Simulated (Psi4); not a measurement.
**C4H6S (SMILES C1=CSCC1) at MP3/def2-SVP**

What is the energy change on altering one bond length of C4H6S at MP3/def2-SVP? 

The results are computed with Psi4 1.11.

1 further run of the same task is left out (set aside as unsound or not needed).

## 1. The molecule

C4H6S: 11 atoms, total charge 0, spin state singlet. As SMILES, `C1=CSCC1`. The coordinates come from a PBE0-D4/def2-TZVP relaxation. This is one conformer, not always the lowest.

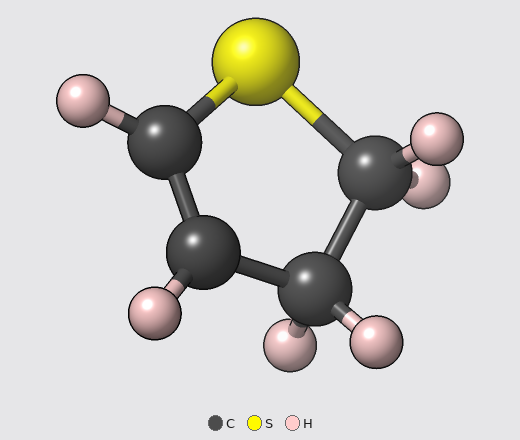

The structure, seen from a chosen angle (carbon dark grey, sulfur yellow, hydrogen pink).

## 2. The energy at MP3/def2-SVP

The input, c4h6s.in:

```
memory 1600 MB

molecule system {
  0 1
  C      0.53006818     1.99970819    -0.70694654
  C      2.39371608     1.43430213     0.88004546
  S      2.30678868    -1.63555796     2.10137545
  C     -0.90385601    -2.03410120     0.91670614
  C     -1.22643225    -0.15779213    -1.25326637
  H      0.37265399     3.80930992    -1.64991988
  H      3.93554363     2.66356897     1.42069610
  H     -1.17786629    -3.99318027     0.34733166
  H     -2.20039710    -1.60040905     2.46325800
  H     -0.70751346    -1.02782204    -3.06570269
  H     -3.19873941     0.43444804    -1.41502692
  units au
  symmetry c1
}

set basis def2-SVP
set puream true
set e_convergence 1e-09
set d_convergence 1e-08
set scf_type pk
set num_frozen_docc 9
set mp_type conv

result, w = energy('mp3', return_wfn=True)
```

On the command line:

```
$ psi4 -n 1 c4h6s.in c4h6s.out
```

c4h6s.out:

```text
[...]
  Running in c1 symmetry.
[...]
  Nuclear repulsion =  218.161995801942311
[...]
  Multiplicity = 1
[...]
  Nalpha       = 23
  Nbeta        = 23
[...]
    Number of basis functions: 104
[...]
   @RHF iter   1:  -552.12514411036022   -1.22627e-01   3.61505e-03 ADIIS/DIIS
[...]
   @RHF iter  13:  -552.22885818202735   -2.27374e-12   3.79455e-09 DIIS
[...]
    Orbital Energies [Eh]
    ---------------------
    Doubly Occupied:
       1A    -91.908331     2A    -11.260726     3A    -11.257674
       4A    -11.242248     5A    -11.234279     6A     -8.945770
       7A     -6.633566     8A     -6.632298     9A     -6.629906
      10A     -1.139338    11A     -0.981033    12A     -0.966832
      13A     -0.795462    14A     -0.733989    15A     -0.674178
      16A     -0.642637    17A     -0.549880    18A     -0.533228
      19A     -0.518125    20A     -0.496850    21A     -0.449251
      22A     -0.427782    23A     -0.301005
[...]
  @RHF Final Energy:  -552.22885818202735
   => Energetics <=
    Nuclear Repulsion Energy =            218.1619958019423109
    One-Electron Energy =               -1190.8729285296276430
    Two-Electron Energy =                 420.4820745456579516
    Total Energy =                       -552.2288581820273521
[...]
 Multipole Moments:
 ------------------------------------------------------------------------------------
     Multipole            Electronic (a.u.)      Nuclear  (a.u.)        Total (a.u.)
 ------------------------------------------------------------------------------------
 L = 1.  Multiply by 2.5417464519 to convert [e a0] to [Debye]
 Dipole X            :          3.7345337           -4.2351028           -0.5005691
 Dipole Y            :         -1.1640322            1.4087494            0.2447173
 Dipole Z            :          2.7405534           -3.1138911           -0.3733377
 Magnitude           :                                                    0.6706989
[...]
	SCS-MP2 Total Energy (a.u.)        :  -552.89230850220713
	SOS-MP2 Total Energy (a.u.)        :  -552.88814988387924
[...]
	SOS-PI-MP2 Total Energy (a.u.)     :  -552.93886463017554
[...]
	MP2 Total Energy (a.u.)            :  -552.90062573886291
[...]
	SCS-MP3 Total Energy (a.u.)        :  -552.90331124248974
[...]
	MP3 Total Energy (a.u.)            :  -552.94463669999323
[...]
```

It took 15 s on 1 thread of AMD EPYC 9R14 (Zen 4), shared host; peak memory 0.9 GiB.

## 3. The distorted shape, same level

The input, c4h6s.py:

```python
import psi4

psi4.set_memory(1600000000)
psi4.set_num_threads(1)
psi4.set_output_file('c4h6s.out', False)

molecule = psi4.geometry("""
0 1
C      0.198113     1.196332    -0.086345
C      1.184313     0.897132     0.753455
S      1.138313    -0.727368     1.399755
C     -0.560687    -0.938268     0.772855
C     -0.731387     0.054632    -0.375445
H      0.114813     2.153932    -0.585345
H      2.000213     1.547632     1.039555
H     -0.705687    -1.974968     0.471555
H     -1.246787    -0.708768     1.591255
H     -0.374400    -0.543900    -1.622300
H     -1.775087     0.368032    -0.461045
symmetry c1
no_reorient
no_com
""")

psi4.set_options({
    'basis': 'def2-SVP',
    'puream': True,
    'e_convergence': 1e-09,
    'd_convergence': 1e-08,
    'scf_type': 'pk',
    'num_frozen_docc': 9,
    'mp_type': 'conv',
})

e_tot = psi4.energy('mp3', molecule=molecule)
print('E =', round(e_tot, 9))
for k, v in sorted(psi4.core.scalar_variables().items()):
    print(f'{k:45s} {v:18.10f}')
```

On the command line:

```
$ python c4h6s.py
```

c4h6s.out:

```text
[...]
  Running in c1 symmetry.
[...]
  Nuclear repulsion =  216.855698579490166
[...]
  Multiplicity = 1
[...]
  Nalpha       = 23
  Nbeta        = 23
[...]
    Number of basis functions: 104
[...]
   @RHF iter   1:  -552.08210888723556   -2.62089e-01   3.58875e-03 ADIIS/DIIS
[...]
   @RHF iter  13:  -552.18925305134633   -4.54747e-12   4.13555e-09 DIIS
[...]
    Orbital Energies [Eh]
    ---------------------
    Doubly Occupied:
       1A    -91.912396     2A    -11.275304     3A    -11.265475
       4A    -11.262287     5A    -11.237997     6A     -8.949756
       7A     -6.637528     8A     -6.636264     9A     -6.633881
      10A     -1.140800    11A     -0.982505    12A     -0.962612
      13A     -0.788840    14A     -0.733631    15A     -0.677232
      16A     -0.627748    17A     -0.555120    18A     -0.527125
      19A     -0.504244    20A     -0.483063    21A     -0.450223
      22A     -0.425814    23A     -0.301838
[...]
  @RHF Final Energy:  -552.18925305134633
   => Energetics <=
    Nuclear Repulsion Energy =            216.8556985794901664
    One-Electron Energy =               -1188.1465385118629001
    Two-Electron Energy =                 419.1015868810263783
    Total Energy =                       -552.1892530513463271
[...]
 Multipole Moments:
 ------------------------------------------------------------------------------------
     Multipole            Electronic (a.u.)      Nuclear  (a.u.)        Total (a.u.)
 ------------------------------------------------------------------------------------
 L = 1.  Multiply by 2.5417464519 to convert [e a0] to [Debye]
 Dipole X            :        -32.1665526           31.6872773           -0.4792753
 Dipole Y            :          6.9793422           -6.6838857            0.2954565
 Dipole Z            :        -55.3960338           55.2118920           -0.1841418
 Magnitude           :                                                    0.5923745
[...]
	SCS-MP2 Total Energy (a.u.)        :  -552.85735361627508
	SOS-MP2 Total Energy (a.u.)        :  -552.85339658285989
[...]
	SOS-PI-MP2 Total Energy (a.u.)     :  -552.90448454682246
[...]
	MP2 Total Energy (a.u.)            :  -552.86526768310523
[...]
	SCS-MP3 Total Energy (a.u.)        :  -552.86829729464228
[...]
	MP3 Total Energy (a.u.)            :  -552.90904239657414
[...]
```

Run time: 14 s. Hardware: 1 thread of AMD EPYC 9R14 (Zen 4), shared host; peak memory 0.9 GiB.

## 4. Results

At MP3/def2-SVP, 9 core orbitals frozen:

| quantity | value |
| --- | --- |
| first shape: total energy | -552.94464 Eh |
| first shape: HOMO energy (Hartree–Fock orbitals) | -8.19 eV |
| first shape: LUMO energy (Hartree–Fock orbitals) | 4.40 eV |
| first shape: HOMO–LUMO gap (Hartree–Fock orbitals) | 12.59 eV |
| first shape: correlation energy (9 core orbitals frozen) | -715.8 mEh |
| distorted shape: total energy | -552.90904 Eh |
| distorted shape: HOMO energy (Hartree–Fock orbitals) | -8.21 eV |
| distorted shape: LUMO energy (Hartree–Fock orbitals) | 3.76 eV |
| distorted shape: HOMO–LUMO gap (Hartree–Fock orbitals) | 11.97 eV |
| distorted shape: correlation energy (9 core orbitals frozen) | -719.8 mEh |
| energy change with the C5–H10 bond stretched from 1.099 to 1.428 Å | 0.969 eV |

With the C5–H10 bond stretched from 1.099 to 1.428 Å the energy rises by 0.97 eV (22.3 kcal/mol). The first shape isn't relaxed at this level, so the change isn't measured from a minimum.
